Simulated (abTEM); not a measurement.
# BiH₃ along [001]: contrast against defocus

BiH₃, hexagonal, space group P6₃/mmc (No. 194), with a = 3.828 Å and c = 6.300 Å. Simulated picture (abTEM, multislice) for a parallel beam of 200 keV electrons through 13 Å of crystal, with a spherical aberration of 10 µm and a 35 mrad aperture. Underfocus counts as positive. On the right, the intensity at the marked columns in five pictures at separate settings of the focus.

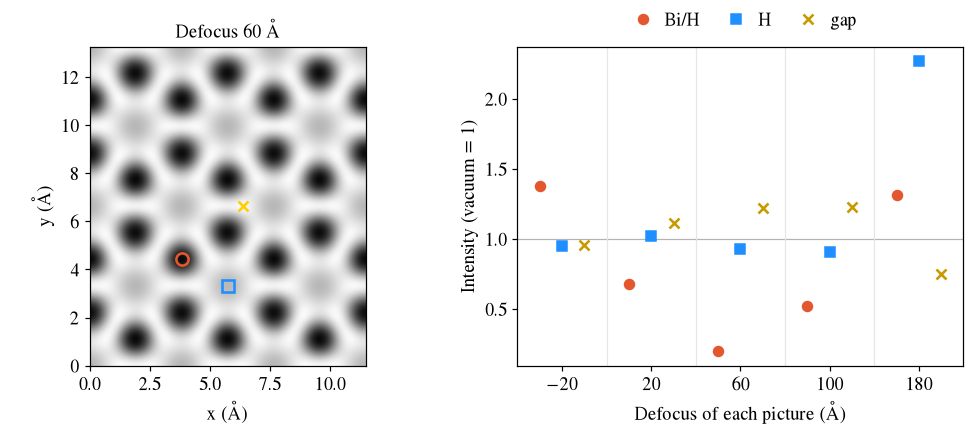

The H column is dark at a defocus of 100 Å (0.91 of the vacuum level) and bright at 180 Å (2.27). Whether atoms look dark or bright is a matter of focus, which is why such pictures are read beside a simulation. In the picture shown, the darkest of these places is the Bi/H column (0.20) and the brightest the gap (1.22). The structure is taken as given: this run doesn't tell whether it is the form that the compound takes at room conditions.

The run (abTEM, HRTEM image, BiH3) took 3.9 s on 1 thread of Arm Neoverse V2, shared host.
